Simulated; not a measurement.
The calculation's input:

```
crystal:
  periodic: [false, false, false]
  atoms:
    - {symbol: Cu, position_ang: [-0.000816, -0.008990, -0.948839]}
    - {symbol: As, position_ang: [-0.007801, -0.031220, 1.377938]}
    - {symbol: H, position_ang: [0.541534, -1.222472, 2.132188]}
    - {symbol: H, position_ang: [-1.316944, 0.095197, 2.126280]}
    - {symbol: H, position_ang: [0.752599, 1.045292, 2.121524]}
    - {symbol: C, position_ang: [0.012070, 0.043207, -2.821887]}
    - {symbol: N, position_ang: [0.019347, 0.078986, -3.987203]}
basis:
  gaussian: {orbitals: def2-TZVP, initial_orbitals: start.molden}
hamiltonian: {xc: pbe0, dispersion: d4}
scf: {omitted_lower_state_checks: [starts]}
output: {orbitals: {seedname: orbitals}}
```

Run with:

```sh
dft run in.yaml --threads 4 --pin off --events-out ev --progress --plain --max-ram 3916MiB
```

Geometry: B3LYP-D4/def2-SVP.

Level of theory: RKS PBE0-D4/def2-TZVP.

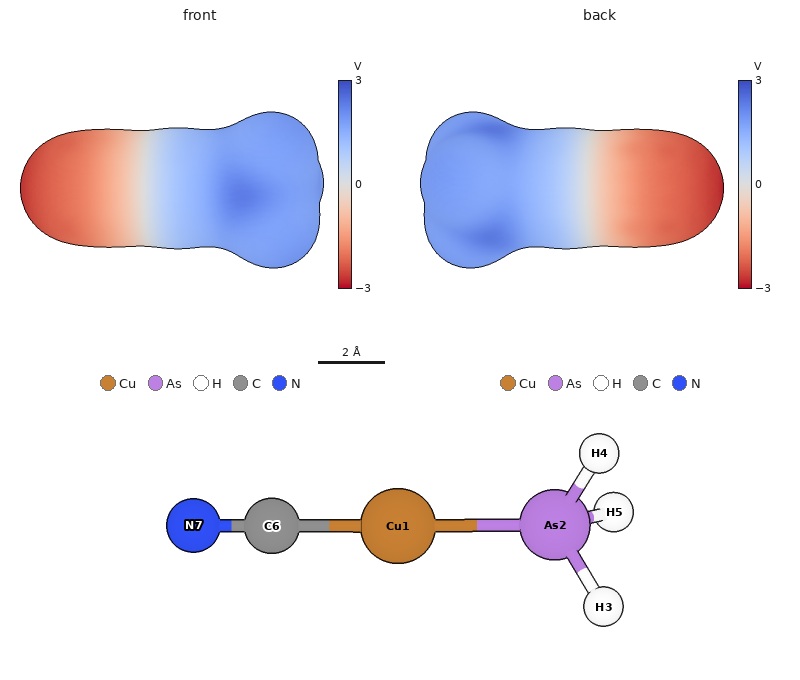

CH3AsCuN. The electrostatic potential painted on the density surface at 0.002 e/bohr³, seen from the front and from behind; the colour scale runs from red (negative) to blue (positive). The bare structure is drawn below in the same view.

Which sites attract a positive test charge, and which a negative one?

Answer. A positive charge is drawn to the negative regions and a negative charge to the positive ones. The most negative region (about −2.7 V) lies over N7, the most positive (about +2.3 V) over As2. N7 is a likely acceptor of a hydrogen bond.

Run time: the PBE0-D4/def2-TZVP single point behind this (7 atoms in its input) needed 2.8 s of wall time on 4 threads of Arm Neoverse V2. The host was shared, and the program was a development build.
